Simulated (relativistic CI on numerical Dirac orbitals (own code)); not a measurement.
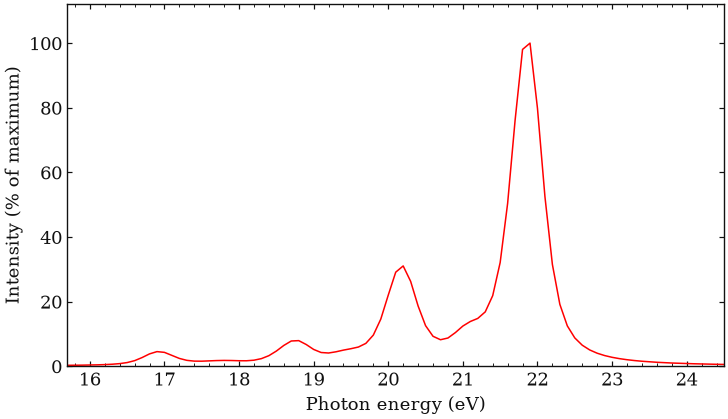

N₆,₇ X-ray absorption of Hf V (Hf⁴⁺), [Xe] 4f¹⁴, in a field of Oh symmetry with 10Dq = 17,350 cm⁻¹. Multiplet model: relativistic Dirac–Coulomb–Breit theory, one configuration a step, Slater integrals scaled by 1, 10 K, Voigt broadening (Lorentzian 0.3 eV, Gaussian 0.3 eV full widths), computed with a radial Dirac CI code.

**Describe the spectrum.**

The main maxima lie at 18.8 eV (8), 20.2 eV (31) and 21.9 eV (100), heights in % of the largest; the centroid is at 21.1 eV. The ground state has S = 0.00.

Note: free-ion energies, so absolute edge positions are off by a few eV from solids.
